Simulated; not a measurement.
## ZrH2Cl2O2: molecular dynamics (part 1 of 4)

System: ZrH2Cl2O2.
Method: RKS BLYP/def2-SVP.

It belongs to a series of runs on one base structure; here: dynamics from the start. Figures and captions count atoms from 1; the log counts them from 0 in places.

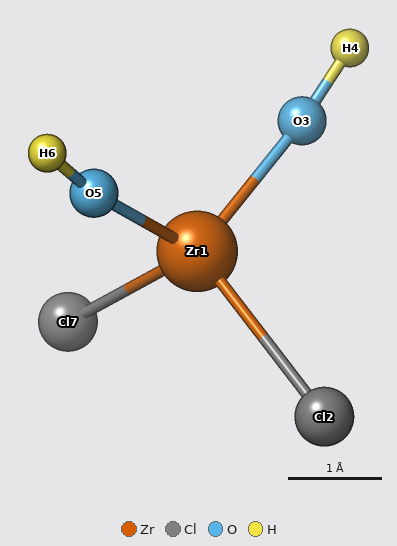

*The structure as given in the input (ball-and-stick view, seen at a tilt; atoms are numbered from 1 in the order of the input). Sticks mark near contacts.*

Bond lengths as drawn: Cl–Zr 2.39 Å, H–O 0.97 Å and O–Zr 1.92 Å.

**The input**
```yaml
crystal:
  periodic: [false, false, false]
  atoms:
    - { symbol: Zr, position_ang: [-0.148957, -0.263666, 0.059131] }
    - { symbol: Cl, position_ang: [-0.094849, -0.115048, 2.446234] }
    - { symbol: O, position_ang: [1.653962, -0.317381, -0.601104] }
    - { symbol: H, position_ang: [2.533852, -0.235043, -0.998828] }
    - { symbol: O, position_ang: [-1.085339, 1.261941, -0.637281] }
    - { symbol: H, position_ang: [-1.446938, 2.060018, -1.051393] }
    - { symbol: Cl, position_ang: [-1.286031, -2.251721, -0.632259] }
basis:
  gaussian: { orbitals: def2-SVP }
hamiltonian:
  xc: blyp
md:
  timestep: 0.5
  n_steps: 250
  ensemble: nve
  temperature: 1500.0
  initial_velocities: maxwell_boltzmann
  seed: 226647
```

Command:
```bash
dft run input.yaml --threads 2 --pin off --max-ram 3072MiB --backend cpu --events-out ev --progress --plain --runs-dir out
```

**Output**
```
Engine: dft, aarch64-unknown-linux-gnu
Functional definition: BLYP
  parameter beta = 0.0042
  parameter a = 0.04918
  parameter b = 0.132
  parameter c = 0.2533
  parameter d = 0.349
  exchange = b88_x(beta = beta)
  correlation = lyp_c(a = a, b = b, c = c, d = d)
1070 factors; their error is unknown
mean field evaluation 1: about -30434.2229 eV, gradient 8.8e1 eV
mean field evaluation 2: about -30186.3491 eV, gradient 3.0e2 eV
mean field evaluation 4: about -30446.1334 eV, gradient 2.6e1 eV
mean field evaluation 8: about -30447.9819 eV, gradient 1.1e-1 eV
mean field evaluation 16: about -30447.9413 eV, gradient 2.5e-4 eV
mean field -30447.94134066 eV, -1118.9412059135 hartree, gradient 4.4e-5 eV, S^2 0.000000; 0 other end points of the search recorded, 0 dependent functions left out
the calculation of the forces begins
reference -30447.94177983 eV, -1118.9412220526 hartree; 32, 32 occupied and 73, 73 virtual orbitals, 1070 factors
md step     0: t =     0.00 fs  T =  1500.0 K  F+E_penalty+E_count = -30447.94134066 eV  E_kin = 0.969450 eV  conserved = -30446.97189067 eV  (29 SCF iters)
these checks for a lower state are left out or cut short: starts, cluster_reference, orbital_swaps, neighbouring_geometries, increment
1070 factors; their error is unknown
mean field -30447.93154215 eV, -1118.9408458246 hartree, gradient 9.5e-6 eV, S^2 0.000000; 0 other end points of the search recorded, 0 dependent functions left out
the calculation of the forces begins
reference -30447.93198143 eV, -1118.9408619678 hartree; 32, 32 occupied and 73, 73 virtual orbitals, 1070 factors
md step     1: t =     0.50 fs  T =  1485.3 K  F+E_penalty+E_count = -30447.93154215 eV  E_kin = 0.959928 eV  conserved = -30446.97161407 eV  (29 SCF iters)
[... from here on the SCF iterations and repeated set-up lines of each step are left out, up to the last step ...]
md step     2: t =     1.00 fs  T =  1447.2 K  F+E_penalty+E_count = -30447.90628415 eV  E_kin = 0.935308 eV  conserved = -30446.97097573 eV  (30 SCF iters)
md step     3: t =     1.50 fs  T =  1400.7 K  F+E_penalty+E_count = -30447.87554098 eV  E_kin = 0.905248 eV  conserved = -30446.97029270 eV  (30 SCF iters)
md step     4: t =     2.00 fs  T =  1362.2 K  F+E_penalty+E_count = -30447.85017123 eV  E_kin = 0.880364 eV  conserved = -30446.96980688 eV  (29 SCF iters)
md step     5: t =     2.50 fs  T =  1343.6 K  F+E_penalty+E_count = -30447.83798980 eV  E_kin = 0.868339 eV  conserved = -30446.96965116 eV  (30 SCF iters)
md step     6: t =     3.00 fs  T =  1348.7 K  F+E_penalty+E_count = -30447.84152253 eV  E_kin = 0.871659 eV  conserved = -30446.96986323 eV  (30 SCF iters)
md step     7: t =     3.50 fs  T =  1372.4 K  F+E_penalty+E_count = -30447.85736521 eV  E_kin = 0.886973 eV  conserved = -30446.97039200 eV  (29 SCF iters)
md step     8: t =     4.00 fs  T =  1401.8 K  F+E_penalty+E_count = -30447.87707272 eV  E_kin = 0.905988 eV  conserved = -30446.97108471 eV  (30 SCF iters)
md step     9: t =     4.50 fs  T =  1420.5 K  F+E_penalty+E_count = -30447.88972714 eV  E_kin = 0.918052 eV  conserved = -30446.97167481 eV  (30 SCF iters)
md step    10: t =     5.00 fs  T =  1414.8 K  F+E_penalty+E_count = -30447.88621304 eV  E_kin = 0.914376 eV  conserved = -30446.97183733 eV  (31 SCF iters)
md step    11: t =     5.50 fs  T =  1381.4 K  F+E_penalty+E_count = -30447.86419259 eV  E_kin = 0.892829 eV  conserved = -30446.97136315 eV  (31 SCF iters)
md step    12: t =     6.00 fs  T =  1331.6 K  F+E_penalty+E_count = -30447.83101436 eV  E_kin = 0.860606 eV  conserved = -30446.97040841 eV  (31 SCF iters)
md step    13: t =     6.50 fs  T =  1286.6 K  F+E_penalty+E_count = -30447.80104712 eV  E_kin = 0.831500 eV  conserved = -30446.96954736 eV  (32 SCF iters)
md step    14: t =     7.00 fs  T =  1265.1 K  F+E_penalty+E_count = -30447.78705190 eV  E_kin = 0.817661 eV  conserved = -30446.96939045 eV  (30 SCF iters)
md step    15: t =     7.50 fs  T =  1270.7 K  F+E_penalty+E_count = -30447.79129386 eV  E_kin = 0.821256 eV  conserved = -30446.97003822 eV  (30 SCF iters)
md step    16: t =     8.00 fs  T =  1289.0 K  F+E_penalty+E_count = -30447.80408587 eV  E_kin = 0.833090 eV  conserved = -30446.97099551 eV  (29 SCF iters)
md step    17: t =     8.50 fs  T =  1298.7 K  F+E_penalty+E_count = -30447.81096700 eV  E_kin = 0.839326 eV  conserved = -30446.97164078 eV  (31 SCF iters)
md step    18: t =     9.00 fs  T =  1284.6 K  F+E_penalty+E_count = -30447.80195386 eV  E_kin = 0.830269 eV  conserved = -30446.97168465 eV  (30 SCF iters)
md step    19: t =     9.50 fs  T =  1245.4 K  F+E_penalty+E_count = -30447.77614740 eV  E_kin = 0.804918 eV  conserved = -30446.97122966 eV  (29 SCF iters)
md step    20: t =    10.00 fs  T =  1191.2 K  F+E_penalty+E_count = -30447.74046619 eV  E_kin = 0.769900 eV  conserved = -30446.97056574 eV  (31 SCF iters)
md step    21: t =    10.50 fs  T =  1137.7 K  F+E_penalty+E_count = -30447.70529543 eV  E_kin = 0.735321 eV  conserved = -30446.96997422 eV  (31 SCF iters)
md step    22: t =    11.00 fs  T =  1099.2 K  F+E_penalty+E_count = -30447.68004040 eV  E_kin = 0.710399 eV  conserved = -30446.96964170 eV  (31 SCF iters)
md step    23: t =    11.50 fs  T =  1083.7 K  F+E_penalty+E_count = -30447.67004771 eV  E_kin = 0.700393 eV  conserved = -30446.96965454 eV  (30 SCF iters)
md step    24: t =    12.00 fs  T =  1091.0 K  F+E_penalty+E_count = -30447.67513823 eV  E_kin = 0.705126 eV  conserved = -30446.97001197 eV  (30 SCF iters)
md step    25: t =    12.50 fs  T =  1112.5 K  F+E_penalty+E_count = -30447.68963132 eV  E_kin = 0.719007 eV  conserved = -30446.97062400 eV  (31 SCF iters)
md step    26: t =    13.00 fs  T =  1133.5 K  F+E_penalty+E_count = -30447.70388988 eV  E_kin = 0.732595 eV  conserved = -30446.97129526 eV  (31 SCF iters)
md step    27: t =    13.50 fs  T =  1138.5 K  F+E_penalty+E_count = -30447.70754002 eV  E_kin = 0.735805 eV  conserved = -30446.97173486 eV  (31 SCF iters)
md step    28: t =    14.00 fs  T =  1117.7 K  F+E_penalty+E_count = -30447.69404996 eV  E_kin = 0.722395 eV  conserved = -30446.97165524 eV  (31 SCF iters)
md step    29: t =    14.50 fs  T =  1073.8 K  F+E_penalty+E_count = -30447.66498677 eV  E_kin = 0.694001 eV  conserved = -30446.97098616 eV  (31 SCF iters)
md step    30: t =    15.00 fs  T =  1022.3 K  F+E_penalty+E_count = -30447.63076306 eV  E_kin = 0.660705 eV  conserved = -30446.97005775 eV  (31 SCF iters)
md step    31: t =    15.50 fs  T =   984.0 K  F+E_penalty+E_count = -30447.60544544 eV  E_kin = 0.635971 eV  conserved = -30446.96947416 eV  (31 SCF iters)
md step    32: t =    16.00 fs  T =   971.9 K  F+E_penalty+E_count = -30447.59777300 eV  E_kin = 0.628132 eV  conserved = -30446.96964103 eV  (31 SCF iters)
md step    33: t =    16.50 fs  T =   982.2 K  F+E_penalty+E_count = -30447.60522061 eV  E_kin = 0.634814 eV  conserved = -30446.97040643 eV  (31 SCF iters)
md step    34: t =    17.00 fs  T =   997.9 K  F+E_penalty+E_count = -30447.61616744 eV  E_kin = 0.644939 eV  conserved = -30446.97122811 eV  (32 SCF iters)
md step    35: t =    17.50 fs  T =   999.9 K  F+E_penalty+E_count = -30447.61787841 eV  E_kin = 0.646241 eV  conserved = -30446.97163694 eV  (31 SCF iters)
md step    36: t =    18.00 fs  T =   978.1 K  F+E_penalty+E_count = -30447.60367578 eV  E_kin = 0.632168 eV  conserved = -30446.97150728 eV  (31 SCF iters)
md step    37: t =    18.50 fs  T =   934.8 K  F+E_penalty+E_count = -30447.57514063 eV  E_kin = 0.604138 eV  conserved = -30446.97100300 eV  (30 SCF iters)
md step    38: t =    19.00 fs  T =   881.1 K  F+E_penalty+E_count = -30447.53983635 eV  E_kin = 0.569444 eV  conserved = -30446.97039193 eV  (31 SCF iters)
md step    39: t =    19.50 fs  T =   831.4 K  F+E_penalty+E_count = -30447.50722118 eV  E_kin = 0.537315 eV  conserved = -30446.96990575 eV  (31 SCF iters)
md step    40: t =    20.00 fs  T =   797.2 K  F+E_penalty+E_count = -30447.48494032 eV  E_kin = 0.515251 eV  conserved = -30446.96968930 eV  (31 SCF iters)
md step    41: t =    20.50 fs  T =   783.9 K  F+E_penalty+E_count = -30447.47642330 eV  E_kin = 0.506623 eV  conserved = -30446.96980069 eV  (30 SCF iters)
md step    42: t =    21.00 fs  T =   788.6 K  F+E_penalty+E_count = -30447.47991190 eV  E_kin = 0.509697 eV  conserved = -30446.97021524 eV  (30 SCF iters)
md step    43: t =    21.50 fs  T =   801.6 K  F+E_penalty+E_count = -30447.48889446 eV  E_kin = 0.518076 eV  conserved = -30446.97081817 eV  (31 SCF iters)
md step    44: t =    22.00 fs  T =   808.7 K  F+E_penalty+E_count = -30447.49405008 eV  E_kin = 0.522657 eV  conserved = -30446.97139283 eV  (30 SCF iters)
md step    45: t =    22.50 fs  T =   797.0 K  F+E_penalty+E_count = -30447.48675314 eV  E_kin = 0.515096 eV  conserved = -30446.97165674 eV  (31 SCF iters)
md step    46: t =    23.00 fs  T =   761.3 K  F+E_penalty+E_count = -30447.46342499 eV  E_kin = 0.492029 eV  conserved = -30446.97139558 eV  (32 SCF iters)
md step    47: t =    23.50 fs  T =   708.5 K  F+E_penalty+E_count = -30447.42859006 eV  E_kin = 0.457922 eV  conserved = -30446.97066773 eV  (32 SCF iters)
md step    48: t =    24.00 fs  T =   655.8 K  F+E_penalty+E_count = -30447.39369680 eV  E_kin = 0.423815 eV  conserved = -30446.96988194 eV  (32 SCF iters)
md step    49: t =    24.50 fs  T =   620.9 K  F+E_penalty+E_count = -30447.37083805 eV  E_kin = 0.401288 eV  conserved = -30446.96955041 eV  (31 SCF iters)
md step    50: t =    25.00 fs  T =   611.6 K  F+E_penalty+E_count = -30447.36512888 eV  E_kin = 0.395256 eV  conserved = -30446.96987274 eV  (31 SCF iters)
md step    51: t =    25.50 fs  T =   620.6 K  F+E_penalty+E_count = -30447.37170568 eV  E_kin = 0.401115 eV  conserved = -30446.97059075 eV  (32 SCF iters)
md step    52: t =    26.00 fs  T =   631.6 K  F+E_penalty+E_count = -30447.37947514 eV  E_kin = 0.408233 eV  conserved = -30446.97124251 eV  (32 SCF iters)
md step    53: t =    26.50 fs  T =   629.1 K  F+E_penalty+E_count = -30447.37806182 eV  E_kin = 0.406561 eV  conserved = -30446.97150077 eV  (31 SCF iters)
md step    54: t =    27.00 fs  T =   606.0 K  F+E_penalty+E_count = -30447.36296035 eV  E_kin = 0.391648 eV  conserved = -30446.97131229 eV  (31 SCF iters)
md step    55: t =    27.50 fs  T =   566.0 K  F+E_penalty+E_count = -30447.33661086 eV  E_kin = 0.365780 eV  conserved = -30446.97083127 eV  (32 SCF iters)
md step    56: t =    28.00 fs  T =   519.7 K  F+E_penalty+E_count = -30447.30618400 eV  E_kin = 0.335898 eV  conserved = -30446.97028562 eV  (32 SCF iters)
md step    57: t =    28.50 fs  T =   480.0 K  F+E_penalty+E_count = -30447.28006721 eV  E_kin = 0.310193 eV  conserved = -30446.96987391 eV  (32 SCF iters)
md step    58: t =    29.00 fs  T =   456.4 K  F+E_penalty+E_count = -30447.26468092 eV  E_kin = 0.294959 eV  conserved = -30446.96972236 eV  (31 SCF iters)
md step    59: t =    29.50 fs  T =   452.6 K  F+E_penalty+E_count = -30447.26239754 eV  E_kin = 0.292520 eV  conserved = -30446.96987727 eV  (32 SCF iters)
md step    60: t =    30.00 fs  T =   464.9 K  F+E_penalty+E_count = -30447.27077919 eV  E_kin = 0.300478 eV  conserved = -30446.97030139 eV  (32 SCF iters)
md step    61: t =    30.50 fs  T =   483.3 K  F+E_penalty+E_count = -30447.28323025 eV  E_kin = 0.312369 eV  conserved = -30446.97086171 eV  (32 SCF iters)
md step    62: t =    31.00 fs  T =   494.9 K  F+E_penalty+E_count = -30447.29119968 eV  E_kin = 0.319869 eV  conserved = -30446.97133026 eV  (32 SCF iters)
md step    63: t =    31.50 fs  T =   489.5 K  F+E_penalty+E_count = -30447.28779014 eV  E_kin = 0.316342 eV  conserved = -30446.97144814 eV  (32 SCF iters)
md step    64: t =    32.00 fs  T =   465.1 K  F+E_penalty+E_count = -30447.27165572 eV  E_kin = 0.300573 eV  conserved = -30446.97108317 eV  (31 SCF iters)
md step    65: t =    32.50 fs  T =   430.7 K  F+E_penalty+E_count = -30447.24877995 eV  E_kin = 0.278384 eV  conserved = -30446.97039619 eV  (31 SCF iters)
md step    66: t =    33.00 fs  T =   402.3 K  F+E_penalty+E_count = -30447.22982713 eV  E_kin = 0.260017 eV  conserved = -30446.96980973 eV  (31 SCF iters)
md step    67: t =    33.50 fs  T =   393.1 K  F+E_penalty+E_count = -30447.22376608 eV  E_kin = 0.254066 eV  conserved = -30446.96970014 eV  (31 SCF iters)
md step    68: t =    34.00 fs  T =   405.6 K  F+E_penalty+E_count = -30447.23226665 eV  E_kin = 0.262164 eV  conserved = -30446.97010224 eV  (31 SCF iters)
md step    69: t =    34.50 fs  T =   430.7 K  F+E_penalty+E_count = -30447.24911497 eV  E_kin = 0.278382 eV  conserved = -30446.97073264 eV  (31 SCF iters)
md step    70: t =    35.00 fs  T =   453.6 K  F+E_penalty+E_count = -30447.26443090 eV  E_kin = 0.293194 eV  conserved = -30446.97123738 eV  (31 SCF iters)
md step    71: t =    35.50 fs  T =   462.2 K  F+E_penalty+E_count = -30447.27013135 eV  E_kin = 0.298735 eV  conserved = -30446.97139596 eV  (32 SCF iters)
md step    72: t =    36.00 fs  T =   452.2 K  F+E_penalty+E_count = -30447.26347021 eV  E_kin = 0.292285 eV  conserved = -30446.97118518 eV  (32 SCF iters)
md step    73: t =    36.50 fs  T =   428.3 K  F+E_penalty+E_count = -30447.24752737 eV  E_kin = 0.276789 eV  conserved = -30446.97073797 eV  (32 SCF iters)
md step    74: t =    37.00 fs  T =   400.7 K  F+E_penalty+E_count = -30447.22921491 eV  E_kin = 0.258963 eV  conserved = -30446.97025226 eV  (32 SCF iters)
md step    75: t =    37.50 fs  T =   381.0 K  F+E_penalty+E_count = -30447.21617938 eV  E_kin = 0.246272 eV  conserved = -30446.96990784 eV  (31 SCF iters)
md step    76: t =    38.00 fs  T =   377.7 K  F+E_penalty+E_count = -30447.21390826 eV  E_kin = 0.244086 eV  conserved = -30446.96982237 eV  (31 SCF iters)
md step    77: t =    38.50 fs  T =   392.7 K  F+E_penalty+E_count = -30447.22381851 eV  E_kin = 0.253786 eV  conserved = -30446.97003222 eV  (31 SCF iters)
md step    78: t =    39.00 fs  T =   421.2 K  F+E_penalty+E_count = -30447.24268160 eV  E_kin = 0.272201 eV  conserved = -30446.97048081 eV  (31 SCF iters)
md step    79: t =    39.50 fs  T =   452.7 K  F+E_penalty+E_count = -30447.26358511 eV  E_kin = 0.292576 eV  conserved = -30446.97100869 eV  (31 SCF iters)
md step    80: t =    40.00 fs  T =   475.2 K  F+E_penalty+E_count = -30447.27852136 eV  E_kin = 0.307149 eV  conserved = -30446.97137272 eV  (31 SCF iters)
md step    81: t =    40.50 fs  T =   480.9 K  F+E_penalty+E_count = -30447.28215934 eV  E_kin = 0.310814 eV  conserved = -30446.97134563 eV  (31 SCF iters)
md step    82: t =    41.00 fs  T =   470.8 K  F+E_penalty+E_count = -30447.27517614 eV  E_kin = 0.304285 eV  conserved = -30446.97089070 eV  (31 SCF iters)
md step    83: t =    41.50 fs  T =   455.4 K  F+E_penalty+E_count = -30447.26458276 eV  E_kin = 0.294314 eV  conserved = -30446.97026872 eV  (31 SCF iters)
md step    84: t =    42.00 fs  T =   448.4 K  F+E_penalty+E_count = -30447.25969564 eV  E_kin = 0.289809 eV  conserved = -30446.96988616 eV  (31 SCF iters)
md step    85: t =    42.50 fs  T =   458.2 K  F+E_penalty+E_count = -30447.26610612 eV  E_kin = 0.296137 eV  conserved = -30446.96996924 eV  (31 SCF iters)
md step    86: t =    43.00 fs  T =   482.6 K  F+E_penalty+E_count = -30447.28231672 eV  E_kin = 0.311899 eV  conserved = -30446.97041787 eV  (31 SCF iters)
md step    87: t =    43.50 fs  T =   511.0 K  F+E_penalty+E_count = -30447.30119947 eV  E_kin = 0.330247 eV  conserved = -30446.97095246 eV  (31 SCF iters)
md step    88: t =    44.00 fs  T =   530.7 K  F+E_penalty+E_count = -30447.31428908 eV  E_kin = 0.342976 eV  conserved = -30446.97131291 eV  (31 SCF iters)
md step    89: t =    44.50 fs  T =   533.1 K  F+E_penalty+E_count = -30447.31590327 eV  E_kin = 0.344545 eV  conserved = -30446.97135793 eV  (31 SCF iters)
md step    90: t =    45.00 fs  T =   517.3 K  F+E_penalty+E_count = -30447.30539697 eV  E_kin = 0.334303 eV  conserved = -30446.97109399 eV  (31 SCF iters)
md step    91: t =    45.50 fs  T =   489.6 K  F+E_penalty+E_count = -30447.28705765 eV  E_kin = 0.316406 eV  conserved = -30446.97065187 eV  (31 SCF iters)
md step    92: t =    46.00 fs  T =   460.8 K  F+E_penalty+E_count = -30447.26803809 eV  E_kin = 0.297820 eV  conserved = -30446.97021774 eV  (31 SCF iters)
md step    93: t =    46.50 fs  T =   441.7 K  F+E_penalty+E_count = -30447.25540341 eV  E_kin = 0.285446 eV  conserved = -30446.96995756 eV  (31 SCF iters)
md step    94: t =    47.00 fs  T =   438.6 K  F+E_penalty+E_count = -30447.25346543 eV  E_kin = 0.283495 eV  conserved = -30446.96997065 eV  (31 SCF iters)
md step    95: t =    47.50 fs  T =   451.7 K  F+E_penalty+E_count = -30447.26218633 eV  E_kin = 0.291919 eV  conserved = -30446.97026690 eV  (30 SCF iters)
md step    96: t =    48.00 fs  T =   473.9 K  F+E_penalty+E_count = -30447.27706090 eV  E_kin = 0.306310 eV  conserved = -30446.97075113 eV  (30 SCF iters)
md step    97: t =    48.50 fs  T =   494.3 K  F+E_penalty+E_count = -30447.29069847 eV  E_kin = 0.319477 eV  conserved = -30446.97122188 eV  (31 SCF iters)
md step    98: t =    49.00 fs  T =   502.2 K  F+E_penalty+E_count = -30447.29601454 eV  E_kin = 0.324588 eV  conserved = -30446.97142664 eV  (29 SCF iters)
md step    99: t =    49.50 fs  T =   493.3 K  F+E_penalty+E_count = -30447.29005729 eV  E_kin = 0.318852 eV  conserved = -30446.97120553 eV  (30 SCF iters)
md step   100: t =    50.00 fs  T =   472.8 K  F+E_penalty+E_count = -30447.27624007 eV  E_kin = 0.305579 eV  conserved = -30446.97066064 eV  (31 SCF iters)
md step   101: t =    50.50 fs  T =   452.6 K  F+E_penalty+E_count = -30447.26263307 eV  E_kin = 0.292487 eV  conserved = -30446.97014584 eV  (31 SCF iters)
md step   102: t =    51.00 fs  T =   443.6 K  F+E_penalty+E_count = -30447.25667812 eV  E_kin = 0.286687 eV  conserved = -30446.96999122 eV  (30 SCF iters)
md step   103: t =    51.50 fs  T =   448.9 K  F+E_penalty+E_count = -30447.26035041 eV  E_kin = 0.290115 eV  conserved = -30446.97023506 eV  (30 SCF iters)
md step   104: t =    52.00 fs  T =   462.4 K  F+E_penalty+E_count = -30447.26955124 eV  E_kin = 0.298880 eV  conserved = -30446.97067087 eV  (30 SCF iters)
md step   105: t =    52.50 fs  T =   473.7 K  F+E_penalty+E_count = -30447.27721532 eV  E_kin = 0.306156 eV  conserved = -30446.97105917 eV  (31 SCF iters)
md step   106: t =    53.00 fs  T =   473.3 K  F+E_penalty+E_count = -30447.27711693 eV  E_kin = 0.305880 eV  conserved = -30446.97123689 eV  (31 SCF iters)
md step   107: t =    53.50 fs  T =   457.0 K  F+E_penalty+E_count = -30447.26651811 eV  E_kin = 0.295380 eV  conserved = -30446.97113782 eV  (31 SCF iters)
md step   108: t =    54.00 fs  T =   427.6 K  F+E_penalty+E_count = -30447.24717607 eV  E_kin = 0.276370 eV  conserved = -30446.97080599 eV  (31 SCF iters)
md step   109: t =    54.50 fs  T =   393.3 K  F+E_penalty+E_count = -30447.22456661 eV  E_kin = 0.254186 eV  conserved = -30446.97038037 eV  (31 SCF iters)
md step   110: t =    55.00 fs  T =   364.6 K  F+E_penalty+E_count = -30447.20565343 eV  E_kin = 0.235621 eV  conserved = -30446.97003224 eV  (30 SCF iters)
md step   111: t =    55.50 fs  T =   350.1 K  F+E_penalty+E_count = -30447.19615600 eV  E_kin = 0.226256 eV  conserved = -30446.96990025 eV  (29 SCF iters)
md step   112: t =    56.00 fs  T =   353.2 K  F+E_penalty+E_count = -30447.19834689 eV  E_kin = 0.228300 eV  conserved = -30446.97004651 eV  (30 SCF iters)
md step   113: t =    56.50 fs  T =   370.8 K  F+E_penalty+E_count = -30447.21008877 eV  E_kin = 0.239655 eV  conserved = -30446.97043343 eV  (31 SCF iters)
md step   114: t =    57.00 fs  T =   393.9 K  F+E_penalty+E_count = -30447.22549668 eV  E_kin = 0.254585 eV  conserved = -30446.97091217 eV  (29 SCF iters)
md step   115: t =    57.50 fs  T =   411.7 K  F+E_penalty+E_count = -30447.23733719 eV  E_kin = 0.266088 eV  conserved = -30446.97124927 eV  (29 SCF iters)
md step   116: t =    58.00 fs  T =   416.8 K  F+E_penalty+E_count = -30447.24063764 eV  E_kin = 0.269406 eV  conserved = -30446.97123157 eV  (29 SCF iters)
md step   117: t =    58.50 fs  T =   410.0 K  F+E_penalty+E_count = -30447.23579799 eV  E_kin = 0.264957 eV  conserved = -30446.97084119 eV  (29 SCF iters)
md step   118: t =    59.00 fs  T =   399.7 K  F+E_penalty+E_count = -30447.22867056 eV  E_kin = 0.258331 eV  conserved = -30446.97033983 eV  (30 SCF iters)
```

Run time: the BLYP/def2-SVP dynamics run behind this (7 atoms in its input) took 9.4 min of wall time on 2 threads of Arm Neoverse V2, with a peak memory of 0.16 GiB. The host was shared with other jobs. The program was a development build.
